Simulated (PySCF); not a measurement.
Si2H6S: excited-state calculation

The run: excited-state calculation of Si2H6S. Method and program: TDA BHandHLYP/Sadlej pVTZ, vertical, gas phase, core orbitals frozen in the response (PySCF 2.14.0).

The geometry comes from this level: GFN2-xTB. It belongs to a series of runs on one base structure; here: BHandHLYP/Sadlej pVTZ; 3 states, TDA; aux def2-qzvpp-jkfit; guess vsap.

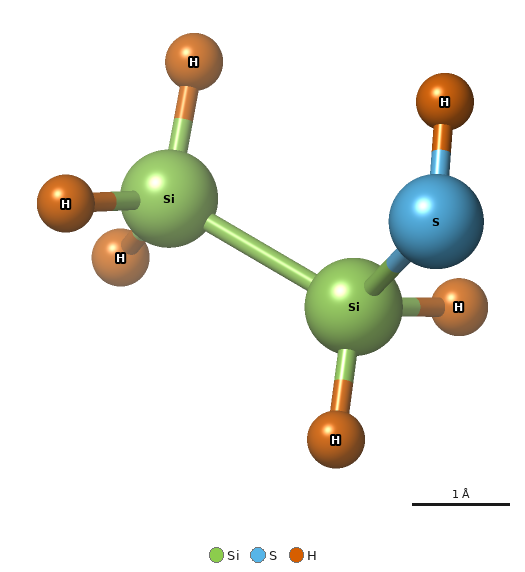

The structure as given in the input (ball-and-stick view, seen at a tilt).

## The input
```
{"job": {"kind": "uv", "xc": "BHandHLYP", "basis": "Sadlej pVTZ", "nstates": 3, "ntriplets": 5, "tda": true, "scf": {"aux": "def2-qzvpp-jkfit", "guess": "vsap"}}, "charge": 0, "multiplicity": 1}
Si    -1.299595     0.518133     0.137661
Si     0.533199    -0.862271    -0.160338
S      2.307552    -0.024666     0.752608
H     -2.451613    -0.074423    -0.542098
H     -1.084763     1.851127    -0.436018
H     -1.651066     0.708209     1.545795
H      0.483314    -2.154686     0.513820
H      0.911249    -1.106976    -1.554763
H      2.265284     1.151546     0.145392
```

The first line tells a small driver script what to run in PySCF; the rest is the geometry in Å.

Machine: 1 CPU thread, shared host.

Run as:
```bash
OMP_NUM_THREADS=1 python <driver script> task.json out
```

## Output
```
final grid: 67832 points
cycle   1  E = -980.6024701470  dE = -2.651e-01  |g| = 7.157e-01  |ddm| = 3.654e+00
cycle   2  E = -980.6863821236  dE = -8.391e-02  |g| = 5.632e-01  |ddm| = 2.609e+00
cycle   3  E = -980.7967249160  dE = -1.103e-01  |g| = 4.810e-02  |ddm| = 1.337e+00
cycle   4  E = -980.7973462245  dE = -6.213e-04  |g| = 2.080e-02  |ddm| = 9.421e-02
cycle   5  E = -980.7974742184  dE = -1.280e-04  |g| = 2.721e-03  |ddm| = 3.093e-02
cycle   6  E = -980.7974773328  dE = -3.114e-06  |g| = 9.045e-04  |ddm| = 8.622e-03
cycle   7  E = -980.7974776869  dE = -3.541e-07  |g| = 1.576e-04  |ddm| = 2.137e-03
cycle   8  E = -980.7974777017  dE = -1.486e-08  |g| = 5.797e-05  |ddm| = 5.840e-04
cycle   9  E = -980.7974777034  dE = -1.640e-09  |g| = 8.950e-06  |ddm| = 1.607e-04
cycle  10  E = -980.7974777035  dE = -7.867e-11  |g| = 2.102e-06  |ddm| = 3.505e-05
converged SCF energy = -980.7974777035

Static polarisability (au): isotropic 79.156, principal 66.953 75.386 95.129

Singlet excitations
state   eV       nm        f      main configurations
  1   5.7370    216.1   0.02737   H->L 0.87
  2   6.0087    206.3   0.00664   H->L+1 0.25, H->L+2 0.19, H->L+5 0.17
  3   6.6704    185.9   0.00376   H->L+4 0.74

Triplet excitations (Tamm-Dancoff, eV): 5.3211 5.6190 6.1657 6.4266 6.6640
```

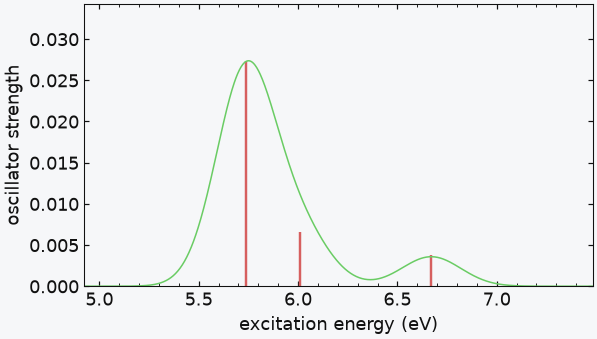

Computed excitations as sticks (degenerate states added up, dark ones marked on the axis), with a Gaussian envelope of 0.35 eV full width at half maximum, scaled to the tallest. Of the 3 states the lowest lies at 5.74 eV (f = 0.027); the strongest line is at 5.74 eV, or 216 nm (f = 0.027).

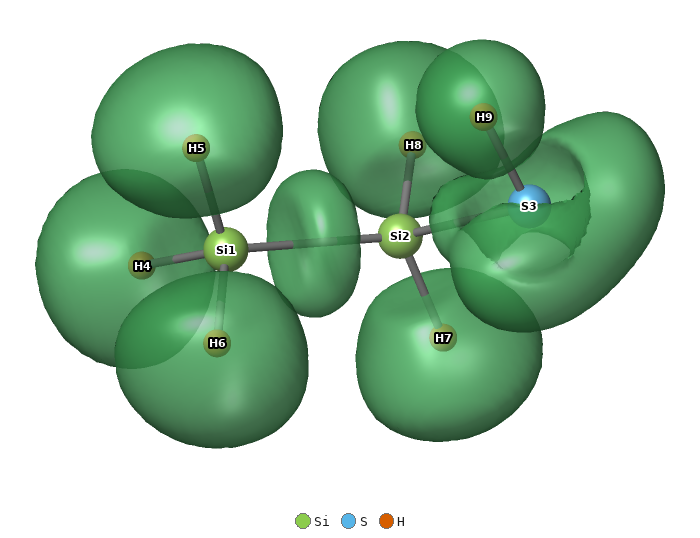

Isosurface of the ELF at 0.8 (green), seen at an oblique angle. Only the valence region is drawn (cores and ρ < 0.01 e/Å³ removed).

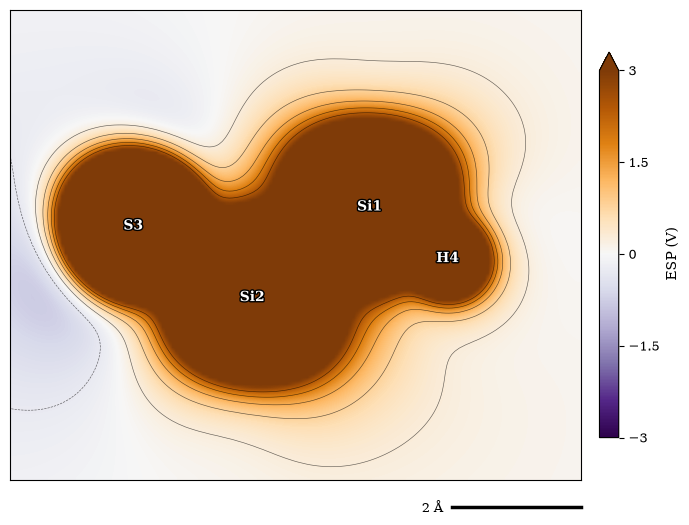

Electrostatic potential on the plane of atoms Si2, Si1 and H4. The section cuts through Si, S and H sites.

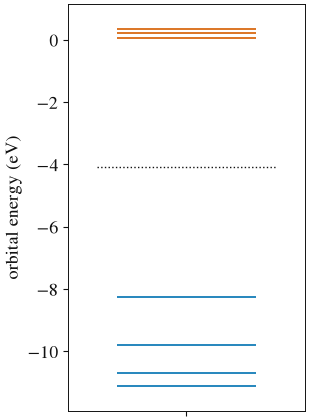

Orbital energies near the frontier; the dotted line parts filled from empty levels, and levels within 0.02 eV of each other stand side by side. Highest filled −8.25 eV, lowest empty 0.05 eV, 8.30 eV apart.

## Key numbers

```json
{"quantity": "outcome", "value": "converged"}
{"quantity": "total energy", "value": "−980.797478 hartree"}
{"quantity": "HOMO", "value": "−8.25 eV"}
{"quantity": "LUMO", "value": "0.05 eV"}
{"quantity": "dipole moment", "value": "1.50 D"}
{"quantity": "mean polarisability", "value": "79.16 a.u."}
{"quantity": "lowest singlet excitation", "value": "5.74 eV"}
{"quantity": "wall time", "value": "11 s"}
{"quantity": "peak memory", "value": "0.54 GiB"}
```

Settings chosen away from the usual ones: BHandHLYP/Sadlej pVTZ; 3 states, TDA; aux def2-qzvpp-jkfit; guess vsap.

Hardware used: one thread of Arm Neoverse V2. The machine was shared with other jobs.
